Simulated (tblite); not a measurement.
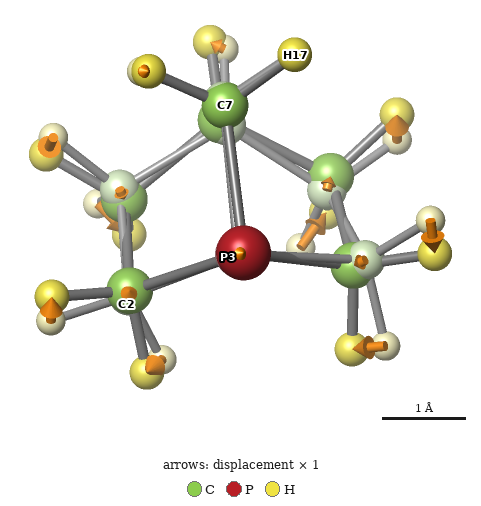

This is a relaxation of C6H11P. The starting structure is drawn faded, the final one solid; orange arrows show the displacements, at their true length. The two geometries are superimposed by the best rigid fit.

Style: ball-and-stick. Shown at a tilt.

Computed with GFN2-xTB geometry optimisation, gas phase (tblite). 

Q: Atoms of which element are displaced furthest, and by how much?

A: Hydrogen: up to 0.58 Å, against 0.20 Å for carbon.

Q: What did the optimiser do to the structure, and how much energy did it gain?

A: An H atom moves most after the best rigid fit: 0.58 Å. Largest moves by element: H 0.58 Å, C 0.20 Å, P 0.13 Å. Some distances before and after: C–C 1.475 → 1.538 Å, C–H 1.129 → 1.092 Å, C–P 1.894 → 1.859 Å, C–C 1.507 → 1.538 Å. Among the angles between lasting bonds that change: P–C–C 90.8° → 98.8°, P–C–C 99.5° → 107.3°, C–C–P 100.0° → 107.3°. Among other motions, torsion angles change about C–C by about 30°, C–C by about 25°, C–C by about 20°. After 58 geometry steps the energy has fallen by 0.766 eV. Cost: 0.36 s on 1 thread of Arm Neoverse V1, with other jobs on the host.
